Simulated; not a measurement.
Molecular dynamics, with input and output: CH$_{8}$AlP (part 1 of 3)

System: CH$_{8}$AlP.
Method: RKS PBE0/def2-SVP.

It belongs to a series of runs on one base structure; here: dynamics from the highest image of the converged band. Figures and captions count atoms from 1; the log counts them from 0 in places.

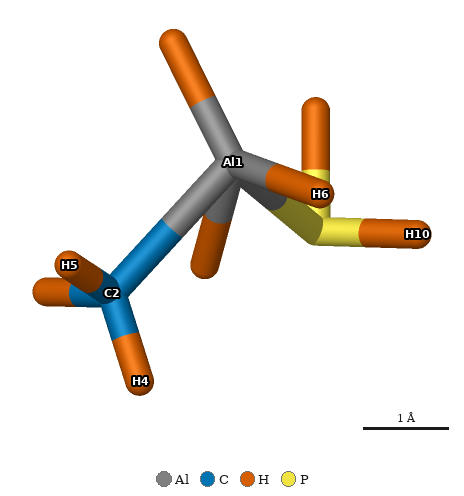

Figure 1. The structure as given in the input (stick view, seen at a tilt; atoms are numbered from 1 in the order of the input). Sticks mark near contacts.

Input:
```yaml
crystal:
  periodic: [false, false, false]
  atoms:
    - { symbol: Al, position_ang: [0.075614, -0.458776, 0.253153] }
    - { symbol: C, position_ang: [-0.076965, 0.091496, 2.285893] }
    - { symbol: H, position_ang: [-1.01492, -0.030287, 2.848305] }
    - { symbol: H, position_ang: [0.777269, -0.112353, 2.948308] }
    - { symbol: H, position_ang: [-0.021087, 1.16161, 2.007476] }
    - { symbol: H, position_ang: [1.57224, -0.275629, -0.231502] }
    - { symbol: H, position_ang: [-1.245349, -0.037208, -0.513059] }
    - { symbol: P, position_ang: [-0.233995, -2.934353, 1.058962] }
    - { symbol: H, position_ang: [-1.110917, -2.913042, -0.06501] }
    - { symbol: H, position_ang: [0.968324, -3.091594, 0.309186] }
    - { symbol: H, position_ang: [-0.171416, -1.312364, 1.733488] }
basis:
  gaussian: { orbitals: def2-SVP }
hamiltonian:
  xc: pbe0
md:
  timestep: 0.5
  n_steps: 200
  ensemble: nve
  temperature: 300.0
  initial_velocities: maxwell_boltzmann
  seed: 8923
```

Machine: 2 threads of Arm Neoverse V2, 24 GiB of memory available, shared host.

Launched with:
```bash
dft run input.yaml --threads 2 --pin off --max-ram 3072MiB --backend cpu --events-out ev --progress --plain --runs-dir out
```

What the program printed:
```
Engine: dft, aarch64-unknown-linux-gnu
Functional definition: PBE0
  parameter a = 0.25
  parameter kappa = 0.804
  parameter beta = 0.06672455060314922
  exchange = (1 - a)*pbe_x(kappa = kappa, mu = beta*pi^2/3) + a*exact_x
  correlation = pbe_c(beta = beta)
952 factors; integrals over basis functions are off by at most 3.9e-4 eV
mean field evaluation 1: about -17033.1449 eV, gradient 4.1e1 eV
mean field evaluation 2: about -17030.6784 eV, gradient 4.8e1 eV
mean field evaluation 4: about -17037.3073 eV, gradient 1.6e0 eV
mean field evaluation 8: about -17037.3251 eV, gradient 5.6e-2 eV
mean field -17037.32511175 eV, -626.1101495432 hartree, gradient 8.9e-5 eV, S^2 0.000000; 0 other end points of the search recorded, 0 dependent functions left out
the calculation of the forces begins
reference -17037.32514144 eV, -626.1101506343 hartree; 21, 21 occupied and 69, 69 virtual orbitals, 952 factors
md step     0: t =     0.00 fs  T =   300.0 K  F+E_penalty+E_count = -17037.32511175 eV  E_kin = 0.349002 eV  conserved = -17036.97610976 eV  (23 SCF iters)
these checks for a lower state are left out or cut short: starts, cluster_reference, orbital_swaps, neighbouring_geometries, increment
952 factors; integrals over basis functions are off by at most 4.0e-4 eV
mean field evaluation 16: about -17037.3087 eV, gradient 8.7e-1 eV
mean field -17037.31938601 eV, -626.1099391261 hartree, gradient 2.4e-5 eV, S^2 0.000000; 0 other end points of the search recorded, 0 dependent functions left out
the calculation of the forces begins
reference -17037.31941574 eV, -626.1099402184 hartree; 21, 21 occupied and 69, 69 virtual orbitals, 952 factors
md step     1: t =     0.50 fs  T =   295.1 K  F+E_penalty+E_count = -17037.31938601 eV  E_kin = 0.343342 eV  conserved = -17036.97604427 eV  (24 SCF iters)
[... from here on the SCF iterations and repeated set-up lines of each step are left out, up to the last step ...]
md step     2: t =     1.00 fs  T =   281.5 K  F+E_penalty+E_count = -17037.30333029 eV  E_kin = 0.327460 eV  conserved = -17036.97586984 eV  (24 SCF iters)
md step     3: t =     1.50 fs  T =   261.4 K  F+E_penalty+E_count = -17037.27967607 eV  E_kin = 0.304051 eV  conserved = -17036.97562523 eV  (24 SCF iters)
md step     4: t =     2.00 fs  T =   238.0 K  F+E_penalty+E_count = -17037.25225745 eV  E_kin = 0.276890 eV  conserved = -17036.97536754 eV  (24 SCF iters)
md step     5: t =     2.50 fs  T =   214.9 K  F+E_penalty+E_count = -17037.22512036 eV  E_kin = 0.249965 eV  conserved = -17036.97515512 eV  (24 SCF iters)
md step     6: t =     3.00 fs  T =   194.8 K  F+E_penalty+E_count = -17037.20161950 eV  E_kin = 0.226592 eV  conserved = -17036.97502717 eV  (24 SCF iters)
md step     7: t =     3.50 fs  T =   179.5 K  F+E_penalty+E_count = -17037.18380482 eV  E_kin = 0.208813 eV  conserved = -17036.97499219 eV  (24 SCF iters)
md step     8: t =     4.00 fs  T =   169.6 K  F+E_penalty+E_count = -17037.17228088 eV  E_kin = 0.197251 eV  conserved = -17036.97502951 eV  (24 SCF iters)
md step     9: t =     4.50 fs  T =   164.5 K  F+E_penalty+E_count = -17037.16651778 eV  E_kin = 0.191416 eV  conserved = -17036.97510227 eV  (24 SCF iters)
md step    10: t =     5.00 fs  T =   163.5 K  F+E_penalty+E_count = -17037.16541385 eV  E_kin = 0.190239 eV  conserved = -17036.97517468 eV  (24 SCF iters)
md step    11: t =     5.50 fs  T =   165.6 K  F+E_penalty+E_count = -17037.16785096 eV  E_kin = 0.192626 eV  conserved = -17036.97522526 eV  (24 SCF iters)
md step    12: t =     6.00 fs  T =   170.0 K  F+E_penalty+E_count = -17037.17304781 eV  E_kin = 0.197799 eV  conserved = -17036.97524907 eV  (24 SCF iters)
md step    13: t =     6.50 fs  T =   176.6 K  F+E_penalty+E_count = -17037.18064991 eV  E_kin = 0.205394 eV  conserved = -17036.97525628 eV  (24 SCF iters)
md step    14: t =     7.00 fs  T =   185.1 K  F+E_penalty+E_count = -17037.19059179 eV  E_kin = 0.215327 eV  conserved = -17036.97526451 eV  (24 SCF iters)
md step    15: t =     7.50 fs  T =   195.6 K  F+E_penalty+E_count = -17037.20283264 eV  E_kin = 0.227540 eV  conserved = -17036.97529242 eV  (24 SCF iters)
md step    16: t =     8.00 fs  T =   207.8 K  F+E_penalty+E_count = -17037.21707031 eV  E_kin = 0.241716 eV  conserved = -17036.97535452 eV  (24 SCF iters)
md step    17: t =     8.50 fs  T =   221.0 K  F+E_penalty+E_count = -17037.23252193 eV  E_kin = 0.257065 eV  conserved = -17036.97545672 eV  (24 SCF iters)
md step    18: t =     9.00 fs  T =   234.0 K  F+E_penalty+E_count = -17037.24784020 eV  E_kin = 0.272247 eV  conserved = -17036.97559338 eV  (24 SCF iters)
md step    19: t =     9.50 fs  T =   245.4 K  F+E_penalty+E_count = -17037.26121220 eV  E_kin = 0.285468 eV  conserved = -17036.97574411 eV  (25 SCF iters)
md step    20: t =    10.00 fs  T =   253.4 K  F+E_penalty+E_count = -17037.27067536 eV  E_kin = 0.294799 eV  conserved = -17036.97587593 eV  (24 SCF iters)
md step    21: t =    10.50 fs  T =   256.8 K  F+E_penalty+E_count = -17037.27463640 eV  E_kin = 0.298692 eV  conserved = -17036.97594481 eV  (24 SCF iters)
md step    22: t =    11.00 fs  T =   255.0 K  F+E_penalty+E_count = -17037.27252796 eV  E_kin = 0.296619 eV  conserved = -17036.97590896 eV  (24 SCF iters)
md step    23: t =    11.50 fs  T =   249.0 K  F+E_penalty+E_count = -17037.26541906 eV  E_kin = 0.289674 eV  conserved = -17036.97574467 eV  (24 SCF iters)
md step    24: t =    12.00 fs  T =   241.4 K  F+E_penalty+E_count = -17037.25631594 eV  E_kin = 0.280848 eV  conserved = -17036.97546754 eV  (24 SCF iters)
md step    25: t =    12.50 fs  T =   236.1 K  F+E_penalty+E_count = -17037.24986023 eV  E_kin = 0.274717 eV  conserved = -17036.97514309 eV  (24 SCF iters)
md step    26: t =    13.00 fs  T =   237.6 K  F+E_penalty+E_count = -17037.25128797 eV  E_kin = 0.276413 eV  conserved = -17036.97487535 eV  (24 SCF iters)
md step    27: t =    13.50 fs  T =   249.4 K  F+E_penalty+E_count = -17037.26484616 eV  E_kin = 0.290079 eV  conserved = -17036.97476724 eV  (24 SCF iters)
md step    28: t =    14.00 fs  T =   272.8 K  F+E_penalty+E_count = -17037.29225095 eV  E_kin = 0.317378 eV  conserved = -17036.97487259 eV  (24 SCF iters)
md step    29: t =    14.50 fs  T =   306.7 K  F+E_penalty+E_count = -17037.33190406 eV  E_kin = 0.356739 eV  conserved = -17036.97516545 eV  (24 SCF iters)
md step    30: t =    15.00 fs  T =   347.1 K  F+E_penalty+E_count = -17037.37929752 eV  E_kin = 0.403746 eV  conserved = -17036.97555173 eV  (24 SCF iters)
md step    31: t =    15.50 fs  T =   389.0 K  F+E_penalty+E_count = -17037.42843270 eV  E_kin = 0.452517 eV  conserved = -17036.97591540 eV  (24 SCF iters)
md step    32: t =    16.00 fs  T =   427.6 K  F+E_penalty+E_count = -17037.47358100 eV  E_kin = 0.497413 eV  conserved = -17036.97616782 eV  (24 SCF iters)
md step    33: t =    16.50 fs  T =   459.3 K  F+E_penalty+E_count = -17037.51065190 eV  E_kin = 0.534377 eV  conserved = -17036.97627513 eV  (24 SCF iters)
md step    34: t =    17.00 fs  T =   482.7 K  F+E_penalty+E_count = -17037.53776621 eV  E_kin = 0.561515 eV  conserved = -17036.97625132 eV  (24 SCF iters)
md step    35: t =    17.50 fs  T =   497.7 K  F+E_penalty+E_count = -17037.55508970 eV  E_kin = 0.578952 eV  conserved = -17036.97613738 eV  (24 SCF iters)
md step    36: t =    18.00 fs  T =   505.7 K  F+E_penalty+E_count = -17037.56423573 eV  E_kin = 0.588257 eV  conserved = -17036.97597877 eV  (24 SCF iters)
md step    37: t =    18.50 fs  T =   508.7 K  F+E_penalty+E_count = -17037.56757442 eV  E_kin = 0.591763 eV  conserved = -17036.97581140 eV  (24 SCF iters)
md step    38: t =    19.00 fs  T =   508.9 K  F+E_penalty+E_count = -17037.56766300 eV  E_kin = 0.592004 eV  conserved = -17036.97565907 eV  (24 SCF iters)
md step    39: t =    19.50 fs  T =   508.3 K  F+E_penalty+E_count = -17037.56686377 eV  E_kin = 0.591330 eV  conserved = -17036.97553338 eV  (24 SCF iters)
md step    40: t =    20.00 fs  T =   508.6 K  F+E_penalty+E_count = -17037.56713906 eV  E_kin = 0.591701 eV  conserved = -17036.97543836 eV  (25 SCF iters)
md step    41: t =    20.50 fs  T =   511.1 K  F+E_penalty+E_count = -17037.56997487 eV  E_kin = 0.594602 eV  conserved = -17036.97537310 eV  (24 SCF iters)
md step    42: t =    21.00 fs  T =   516.7 K  F+E_penalty+E_count = -17037.57639263 eV  E_kin = 0.601059 eV  conserved = -17036.97533354 eV  (24 SCF iters)
md step    43: t =    21.50 fs  T =   525.8 K  F+E_penalty+E_count = -17037.58700981 eV  E_kin = 0.611694 eV  conserved = -17036.97531613 eV  (24 SCF iters)
md step    44: t =    22.00 fs  T =   538.8 K  F+E_penalty+E_count = -17037.60209713 eV  E_kin = 0.626775 eV  conserved = -17036.97532173 eV  (24 SCF iters)
md step    45: t =    22.50 fs  T =   555.5 K  F+E_penalty+E_count = -17037.62157006 eV  E_kin = 0.646211 eV  conserved = -17036.97535887 eV  (24 SCF iters)
md step    46: t =    23.00 fs  T =   575.4 K  F+E_penalty+E_count = -17037.64486433 eV  E_kin = 0.669421 eV  conserved = -17036.97544326 eV  (24 SCF iters)
md step    47: t =    23.50 fs  T =   597.5 K  F+E_penalty+E_count = -17037.67070850 eV  E_kin = 0.695117 eV  conserved = -17036.97559125 eV  (24 SCF iters)
md step    48: t =    24.00 fs  T =   619.9 K  F+E_penalty+E_count = -17037.69690807 eV  E_kin = 0.721105 eV  conserved = -17036.97580328 eV  (23 SCF iters)
md step    49: t =    24.50 fs  T =   639.8 K  F+E_penalty+E_count = -17037.72036852 eV  E_kin = 0.744320 eV  conserved = -17036.97604899 eV  (24 SCF iters)
md step    50: t =    25.00 fs  T =   654.4 K  F+E_penalty+E_count = -17037.73758064 eV  E_kin = 0.761319 eV  conserved = -17036.97626194 eV  (24 SCF iters)
md step    51: t =    25.50 fs  T =   661.3 K  F+E_penalty+E_count = -17037.74562867 eV  E_kin = 0.769273 eV  conserved = -17036.97635570 eV  (24 SCF iters)
md step    52: t =    26.00 fs  T =   659.5 K  F+E_penalty+E_count = -17037.74345862 eV  E_kin = 0.767194 eV  conserved = -17036.97626462 eV  (24 SCF iters)
md step    53: t =    26.50 fs  T =   650.6 K  F+E_penalty+E_count = -17037.73280640 eV  E_kin = 0.756817 eV  conserved = -17036.97598988 eV  (24 SCF iters)
md step    54: t =    27.00 fs  T =   638.2 K  F+E_penalty+E_count = -17037.71810619 eV  E_kin = 0.742484 eV  conserved = -17036.97562239 eV  (24 SCF iters)
md step    55: t =    27.50 fs  T =   627.3 K  F+E_penalty+E_count = -17037.70507944 eV  E_kin = 0.729767 eV  conserved = -17036.97531275 eV  (24 SCF iters)
md step    56: t =    28.00 fs  T =   621.7 K  F+E_penalty+E_count = -17037.69849036 eV  E_kin = 0.723301 eV  conserved = -17036.97518956 eV  (24 SCF iters)
md step    57: t =    28.50 fs  T =   623.2 K  F+E_penalty+E_count = -17037.70024309 eV  E_kin = 0.724959 eV  conserved = -17036.97528430 eV  (24 SCF iters)
md step    58: t =    29.00 fs  T =   630.4 K  F+E_penalty+E_count = -17037.70890547 eV  E_kin = 0.733386 eV  conserved = -17036.97551982 eV  (24 SCF iters)
md step    59: t =    29.50 fs  T =   640.4 K  F+E_penalty+E_count = -17037.72082867 eV  E_kin = 0.745059 eV  conserved = -17036.97576956 eV  (24 SCF iters)
md step    60: t =    30.00 fs  T =   649.9 K  F+E_penalty+E_count = -17037.73201838 eV  E_kin = 0.756082 eV  conserved = -17036.97593608 eV  (23 SCF iters)
md step    61: t =    30.50 fs  T =   656.4 K  F+E_penalty+E_count = -17037.73963074 eV  E_kin = 0.763641 eV  conserved = -17036.97598982 eV  (24 SCF iters)
md step    62: t =    31.00 fs  T =   658.9 K  F+E_penalty+E_count = -17037.74249784 eV  E_kin = 0.766541 eV  conserved = -17036.97595668 eV  (24 SCF iters)
md step    63: t =    31.50 fs  T =   657.5 K  F+E_penalty+E_count = -17037.74082243 eV  E_kin = 0.764942 eV  conserved = -17036.97588074 eV  (24 SCF iters)
md step    64: t =    32.00 fs  T =   653.1 K  F+E_penalty+E_count = -17037.73556274 eV  E_kin = 0.759769 eV  conserved = -17036.97579413 eV  (24 SCF iters)
md step    65: t =    32.50 fs  T =   646.6 K  F+E_penalty+E_count = -17037.72795424 eV  E_kin = 0.752247 eV  conserved = -17036.97570708 eV  (24 SCF iters)
md step    66: t =    33.00 fs  T =   639.3 K  F+E_penalty+E_count = -17037.71933123 eV  E_kin = 0.743716 eV  conserved = -17036.97561494 eV  (24 SCF iters)
md step    67: t =    33.50 fs  T =   632.4 K  F+E_penalty+E_count = -17037.71115811 eV  E_kin = 0.735646 eV  conserved = -17036.97551196 eV  (24 SCF iters)
md step    68: t =    34.00 fs  T =   627.2 K  F+E_penalty+E_count = -17037.70507058 eV  E_kin = 0.729667 eV  conserved = -17036.97540395 eV  (24 SCF iters)
md step    69: t =    34.50 fs  T =   625.3 K  F+E_penalty+E_count = -17037.70275937 eV  E_kin = 0.727449 eV  conserved = -17036.97530990 eV  (23 SCF iters)
md step    70: t =    35.00 fs  T =   627.9 K  F+E_penalty+E_count = -17037.70566330 eV  E_kin = 0.730408 eV  conserved = -17036.97525546 eV  (24 SCF iters)
md step    71: t =    35.50 fs  T =   635.5 K  F+E_penalty+E_count = -17037.71456904 eV  E_kin = 0.739307 eV  conserved = -17036.97526227 eV  (24 SCF iters)
md step    72: t =    36.00 fs  T =   648.1 K  F+E_penalty+E_count = -17037.72928220 eV  E_kin = 0.753943 eV  conserved = -17036.97533883 eV  (23 SCF iters)
md step    73: t =    36.50 fs  T =   664.5 K  F+E_penalty+E_count = -17037.74851000 eV  E_kin = 0.773034 eV  conserved = -17036.97547641 eV  (24 SCF iters)
md step    74: t =    37.00 fs  T =   682.8 K  F+E_penalty+E_count = -17037.77001372 eV  E_kin = 0.794362 eV  conserved = -17036.97565160 eV  (24 SCF iters)
md step    75: t =    37.50 fs  T =   700.7 K  F+E_penalty+E_count = -17037.79100508 eV  E_kin = 0.815177 eV  conserved = -17036.97582790 eV  (24 SCF iters)
md step    76: t =    38.00 fs  T =   715.9 K  F+E_penalty+E_count = -17037.80874018 eV  E_kin = 0.832781 eV  conserved = -17036.97595896 eV  (24 SCF iters)
md step    77: t =    38.50 fs  T =   726.6 K  F+E_penalty+E_count = -17037.82125305 eV  E_kin = 0.845259 eV  conserved = -17036.97599418 eV  (24 SCF iters)
md step    78: t =    39.00 fs  T =   732.6 K  F+E_penalty+E_count = -17037.82812607 eV  E_kin = 0.852233 eV  conserved = -17036.97589289 eV  (24 SCF iters)
md step    79: t =    39.50 fs  T =   735.3 K  F+E_penalty+E_count = -17037.83107629 eV  E_kin = 0.855429 eV  conserved = -17036.97564688 eV  (24 SCF iters)
md step    80: t =    40.00 fs  T =   738.1 K  F+E_penalty+E_count = -17037.83401634 eV  E_kin = 0.858711 eV  conserved = -17036.97530486 eV  (24 SCF iters)
md step    81: t =    40.50 fs  T =   745.5 K  F+E_penalty+E_count = -17037.84225244 eV  E_kin = 0.867275 eV  conserved = -17036.97497777 eV  (24 SCF iters)
md step    82: t =    41.00 fs  T =   761.6 K  F+E_penalty+E_count = -17037.86078292 eV  E_kin = 0.885979 eV  conserved = -17036.97480345 eV  (24 SCF iters)
md step    83: t =    41.50 fs  T =   788.6 K  F+E_penalty+E_count = -17037.89223641 eV  E_kin = 0.917357 eV  conserved = -17036.97487937 eV  (23 SCF iters)
md step    84: t =    42.00 fs  T =   825.4 K  F+E_penalty+E_count = -17037.93544392 eV  E_kin = 0.960242 eV  conserved = -17036.97520239 eV  (24 SCF iters)
md step    85: t =    42.50 fs  T =   868.0 K  F+E_penalty+E_count = -17037.98549683 eV  E_kin = 1.009832 eV  conserved = -17036.97566474 eV  (24 SCF iters)
md step    86: t =    43.00 fs  T =   910.5 K  F+E_penalty+E_count = -17038.03533838 eV  E_kin = 1.059226 eV  conserved = -17036.97611286 eV  (24 SCF iters)
md step    87: t =    43.50 fs  T =   947.0 K  F+E_penalty+E_count = -17038.07805852 eV  E_kin = 1.101638 eV  conserved = -17036.97642080 eV  (23 SCF iters)
md step    88: t =    44.00 fs  T =   973.3 K  F+E_penalty+E_count = -17038.10880785 eV  E_kin = 1.132273 eV  conserved = -17036.97653489 eV  (23 SCF iters)
```

Run time: the PBE0/def2-SVP dynamics run behind this (11 atoms in its input) took 4.5 min on 2 threads of Arm Neoverse V2. The machine was shared, and the program was a development build.
